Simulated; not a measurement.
The compound is RbMnF3 (cubic perovskite) (Pm-3m).

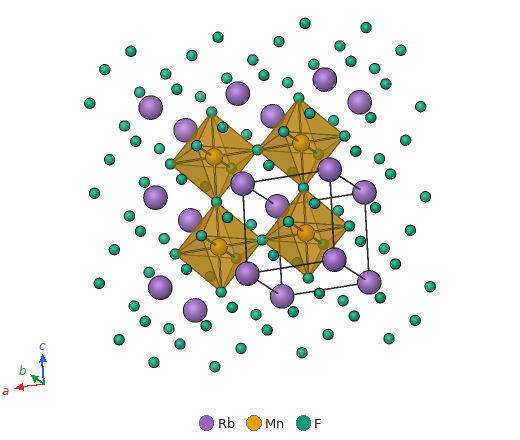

The structure (rubidium purple, manganese orange, fluorine teal). 2×1×2 cells are drawn. Some periodic images of atoms are drawn too.

Symmetry: Pm-3m, No. 221, cubic system. The conventional cell has a = 3.928 Å, b = 3.928 Å, c = 3.928 Å, α = 90.00°, β = 90.00°, γ = 90.00°. Rb has 12 F at 2.78 Å nearest. Nearest to Mn lie 6 F at 1.96 Å. Nearest to F lie 2 Mn at 1.96 Å and 4 Rb at 2.78 Å. Farther neighbours and most contacts between anions are not listed.

```xyz
5
Lattice="0.0000 -3.9281 0.0000 0.0000 0.0000 3.9281 -3.9281 0.0000 0.0000" Properties=species:S:1:pos:R:3 pbc="T T T"
Rb    0.0000    0.0000    0.0000
Mn   -1.9640   -1.9640    1.9640
F     0.0000   -1.9640    1.9640
F    -1.9640   -1.9640    0.0000
F    -1.9640    0.0000    1.9640
```

The structure was relaxed with LDA. The structure type comes from a generator and need not be one that this composition takes. The structure was generated from a model, not taken from a measurement. The runs that relaxed it are not among those shown. The program's search for lower electronic states was switched off, so nothing shows that the state found is the lowest. PAW set soft_2, made with PBE.

A constrained-RPA run (non-magnetic LDA; Mn d, bands v3 to c2, 4×4×4 mesh, medium accuracy) builds 5 functions on bands 3.2 eV wide, with 5.0 electrons in the window. The bare on-site interaction is 20.5 eV and the bare J 0.69 eV.

Question: Estimate U, U′ and J.

On the Mn d shell, U = 6.85 eV (33 % of the bare value), U′ = 5.72 eV, J = 0.57 eV.

The parent state is non-magnetic and the interaction static (zero frequency); U depends on the window and the orbitals, so it belongs to this model alone.

Run time: 57 s on 4 threads of Arm Neoverse V2, shared host (SCF and constrained RPA, LDA, RbMnF3, 5 atoms, k-mesh 6×6×6, cutoff 420 eV, screening k-mesh 4×4×4).

[Paths, hosts, dates, memory and timing lines, banners, echoed tables and standing remarks are left out of the program output.]

[Logs are printed without paths, hosts, clocks, repeated set-up lines and the standing remarks that a program may print on its own settings, such as how far it seeks lower states.]

[Runs of the session that timed out or met a known fault of the program may be left out.]

[Hosts, paths, dates, database ids (printed as entryN), source tags and the programs' standing remarks are cut or masked in the printed files.]
